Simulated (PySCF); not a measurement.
# Geometry relaxation of Si2PH8O (charge +1)

- system: Si2PH8O, charge +1
- method: PBE0-D3(BJ)/def2-SVP geometry optimisation, gas phase (PySCF 2.14.0)

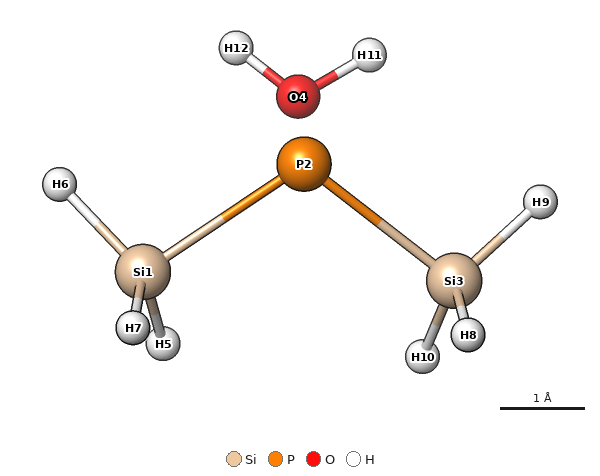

Figure 1. The starting structure (ball-and-stick view, seen at a tilt; atoms are numbered from 1 in the order of the input). Sticks are drawn by distance; a stretched bond gets none, so the picture shows separate pieces.

### The input
```
{"job": {"xc": "PBE0", "basis": "def2-SVP", "d3": "d3bj", "grid": 2, "kind": "geom", "shake": 0.01}, "charge": 1, "multiplicity": 1}
Si     1.854381    -0.781134     0.068518
P      0.066719     0.272850    -1.000963
Si    -1.852245    -0.732492    -0.196104
O      0.027149     1.809928     0.287452
H      1.450769    -1.030225     1.438226
H      2.891997     0.251082    -0.036368
H      2.040291    -1.944958    -0.754994
H     -1.945779    -1.877640    -1.072513
H     -2.843568     0.317741    -0.359984
H     -1.641543    -1.056555     1.233534
H     -0.800226     2.366691     0.163037
H      0.790546     2.377128     0.247160
```

The first line tells a small driver script what to run in PySCF; the rest is the geometry in Å.

Launched with:
```bash
OMP_NUM_THREADS=1 python <driver script> task.json out
```

### The program's output
```
step   0  E = -999.27132999  max force = 0.043698
step   1  E = -999.27770204  max force = 0.016183
step   2  E = -999.27842604  max force = 0.001802
step   3  E = -999.27853461  max force = 0.000865
step   4  E = -999.27856500  max force = 0.000627
step   5  E = -999.27857694  max force = 0.000264
optimisation converged
```

### Trajectory as extended XYZ (Å, eV, eV/Å), 6 frames, from step=0 to step=5
```
12
Properties=species:S:1:pos:R:3:forces:R:3 step=0 energy=-27191.55790
Si    1.8544   -0.7811    0.0685   -0.8275   0.9762  -0.1080
P     0.0667    0.2728   -1.0010    0.2434   0.3880   0.1541
Si   -1.8522   -0.7325   -0.1961    0.9905   0.4199   0.7781
O     0.0272    1.8099    0.2874   -2.2470  -0.6505  -0.3854
H     1.4508   -1.0302    1.4382   -0.0964  -0.2416   0.7190
H     2.8920    0.2511   -0.0364    0.3885   0.1723  -0.0409
H     2.0403   -1.9450   -0.7550    0.2118  -0.8098  -0.5528
H    -1.9458   -1.8776   -1.0725   -0.1672  -0.6394  -0.5401
H    -2.8436    0.3177   -0.3600   -0.5807   0.3846  -0.1813
H    -1.6415   -1.0566    1.2335   -0.0729  -0.1358   0.1101
H    -0.8002    2.3667    0.1630    1.2586  -0.6336   0.1904
H     0.7905    2.3771    0.2472    0.8989   0.7697  -0.1432
12
Properties=species:S:1:pos:R:3:forces:R:3 step=1 energy=-27191.73129
Si    1.7164   -0.7561    0.0363    0.1986   0.1010  -0.0137
P     0.0568    0.3739   -1.0753   -0.1420  -0.0956   0.2000
Si   -1.7479   -0.6968   -0.1358   -0.1244   0.0584  -0.1552
O     0.0524    1.7900    0.2402    0.8322   0.0291  -0.0773
H     1.3276   -1.0724    1.4340   -0.0661  -0.0002   0.0195
H     2.8673    0.1890   -0.0229    0.0302  -0.0447   0.0247
H     1.9195   -1.9534   -0.8129   -0.0001  -0.0868  -0.0745
H    -1.8929   -1.8609   -1.0473    0.0010  -0.0581  -0.0138
H    -2.8519    0.2874   -0.3035   -0.0538  -0.0152   0.0471
H    -1.5220   -1.0661    1.2857    0.0684   0.0158   0.0059
H    -0.7234    2.3631    0.2737   -0.5198   0.2453  -0.0530
H     0.8359    2.3737    0.1449   -0.2242  -0.1489   0.0903
12
Properties=species:S:1:pos:R:3:forces:R:3 step=2 energy=-27191.75099
Si    1.7365   -0.7657    0.0383    0.0594   0.0426  -0.0010
P     0.0573    0.3761   -1.0491   -0.0281  -0.0288   0.0822
Si   -1.7627   -0.6996   -0.1386   -0.0470   0.0435  -0.0419
O     0.0553    1.8222    0.2399    0.0346   0.0926  -0.0148
H     1.3360   -1.0916    1.4325   -0.0229  -0.0070  -0.0052
H     2.9032    0.1599   -0.0097   -0.0032  -0.0228  -0.0002
H     1.9203   -1.9610   -0.8281   -0.0247   0.0020  -0.0159
H    -1.8968   -1.8666   -1.0526    0.0226  -0.0015   0.0013
H    -2.8831    0.2706   -0.2899   -0.0017  -0.0153   0.0168
H    -1.5183   -1.0709    1.2799    0.0200  -0.0015   0.0022
H    -0.7407    2.3894    0.2474    0.0451  -0.0854  -0.0465
H     0.8309    2.4087    0.1473   -0.0540  -0.0185   0.0229
12
Properties=species:S:1:pos:R:3:forces:R:3 step=3 energy=-27191.75395
Si    1.7411   -0.7692    0.0407   -0.0034   0.0108   0.0078
P     0.0604    0.3795   -1.0367    0.0097  -0.0043   0.0062
Si   -1.7628   -0.6973   -0.1366   -0.0026   0.0140   0.0084
O     0.0540    1.8337    0.2396   -0.0445   0.0010   0.0085
H     1.3316   -1.1031    1.4308    0.0017  -0.0087  -0.0061
H     2.9178    0.1421   -0.0024   -0.0008  -0.0069  -0.0054
H     1.9043   -1.9589   -0.8391   -0.0161   0.0083  -0.0016
H    -1.8821   -1.8639   -1.0535    0.0135   0.0029   0.0010
H    -2.8921    0.2629   -0.2811    0.0038  -0.0046   0.0018
H    -1.5091   -1.0708    1.2801   -0.0035  -0.0053  -0.0013
H    -0.7483    2.3899    0.2266    0.0260  -0.0310  -0.0193
H     0.8230    2.4263    0.1490    0.0161   0.0239   0.0000
12
Properties=species:S:1:pos:R:3:forces:R:3 step=4 energy=-27191.75477
Si    1.7408   -0.7724    0.0425   -0.0162   0.0060   0.0101
P     0.0640    0.3838   -1.0296    0.0145   0.0031  -0.0181
Si   -1.7583   -0.6956   -0.1334    0.0124  -0.0003   0.0179
O     0.0507    1.8423    0.2398   -0.0322  -0.0150   0.0121
H     1.3302   -1.1136    1.4304    0.0081  -0.0064  -0.0014
H     2.9256    0.1274   -0.0003    0.0028  -0.0026  -0.0046
H     1.8860   -1.9571   -0.8469   -0.0075   0.0011  -0.0014
H    -1.8643   -1.8615   -1.0526    0.0033  -0.0001  -0.0006
H    -2.8929    0.2575   -0.2779    0.0006   0.0005  -0.0041
H    -1.5045   -1.0714    1.2828   -0.0076  -0.0036  -0.0011
H    -0.7552    2.3915    0.2118    0.0063   0.0021  -0.0040
H     0.8158    2.4403    0.1507    0.0156   0.0152  -0.0048
12
Properties=species:S:1:pos:R:3:forces:R:3 step=5 energy=-27191.75510
Si    1.7396   -0.7744    0.0437   -0.0087   0.0055   0.0067
P     0.0668    0.3879   -1.0258    0.0095   0.0038  -0.0136
Si   -1.7537   -0.6951   -0.1309    0.0095  -0.0052   0.0103
O     0.0470    1.8489    0.2407   -0.0105  -0.0083   0.0071
H     1.3326   -1.1205    1.4313    0.0051  -0.0017   0.0008
H     2.9312    0.1159   -0.0019    0.0029  -0.0024  -0.0030
H     1.8699   -1.9564   -0.8517   -0.0029  -0.0025  -0.0020
H    -1.8501   -1.8612   -1.0509   -0.0019  -0.0014  -0.0005
H    -2.8918    0.2530   -0.2791   -0.0009   0.0007  -0.0046
H    -1.5039   -1.0717    1.2858   -0.0036  -0.0001  -0.0002
H    -0.7601    2.3953    0.2033   -0.0030   0.0117   0.0022
H     0.8105    2.4496    0.1526    0.0046   0.0002  -0.0033
```

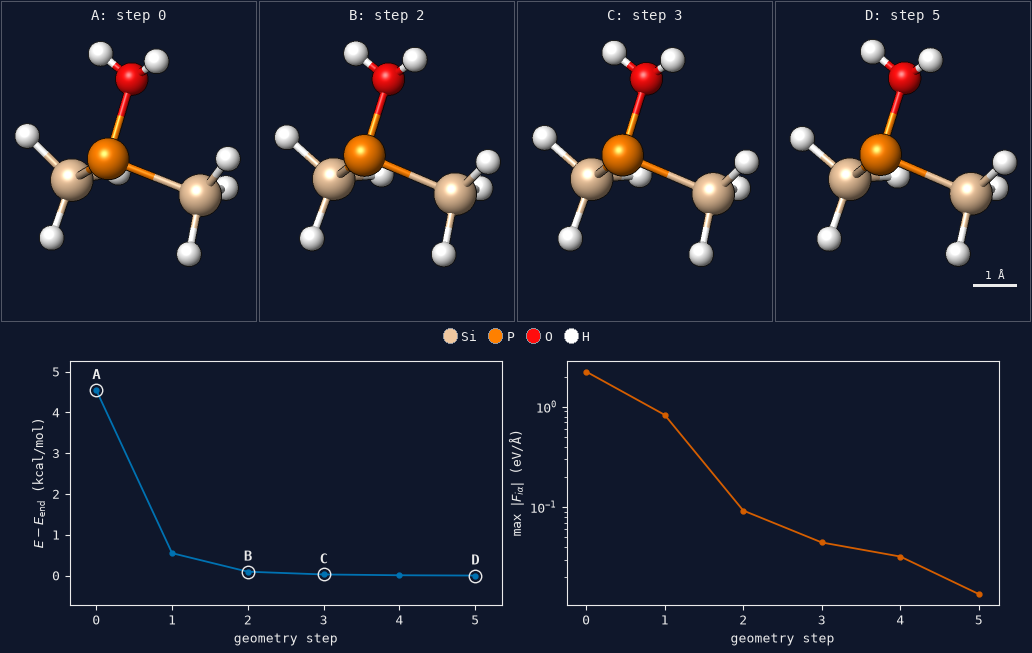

Figure 2. Frames of the relaxation (ball-and-stick view, seen at a tilt) above the curves, on which the letters mark them (steps are counted from 0).

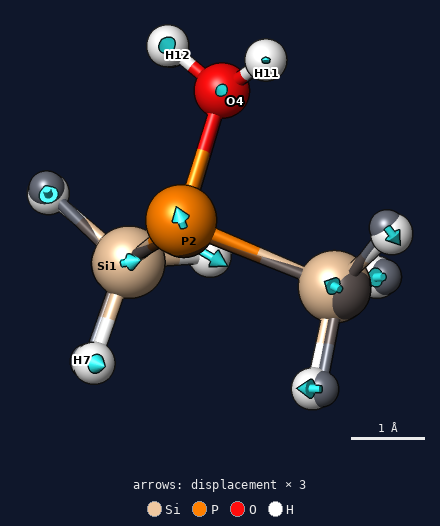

Figure 3. Start (faint) and end (solid) with the displacements as teal arrows, magnified 3 times (ball-and-stick view, seen at a tilt). The two geometries are laid on each other by the best rigid fit. The energy falls by 4.55 kcal/mol in 5 geometry steps. The largest force component goes from 2.2 to 0.014 eV/Å. The largest moves after the best rigid fit, 0.15 Å, are those of H5 and H7. By element the largest moves are H 0.15 Å, P 0.12 Å, Si 0.12 Å, O 0.06 Å. Among the contacts that change: P2–O4 2.006 → 1.934 Å, Si1–H7 1.438 → 1.489 Å, Si1–H5 1.450 → 1.487 Å, Si1–P2 2.335 → 2.301 Å. Among the angles that change: Si1–P2–Si3 106.3° → 99.0°, H8–Si3–H9 117.4° → 112.8°, P2–Si1–H6 101.0° → 105.4°. (Atoms are counted from 1 in the order of the input.)

### Results in brief

- outcome: converged
- total energy: −999.278577 hartree
- point group: C1
- hardware: 1 CPU thread, shared host
- wall time: 33 s
- peak memory: 0.56 GiB

Hardware: one thread of Arm Neoverse V1. The machine was shared with other jobs.
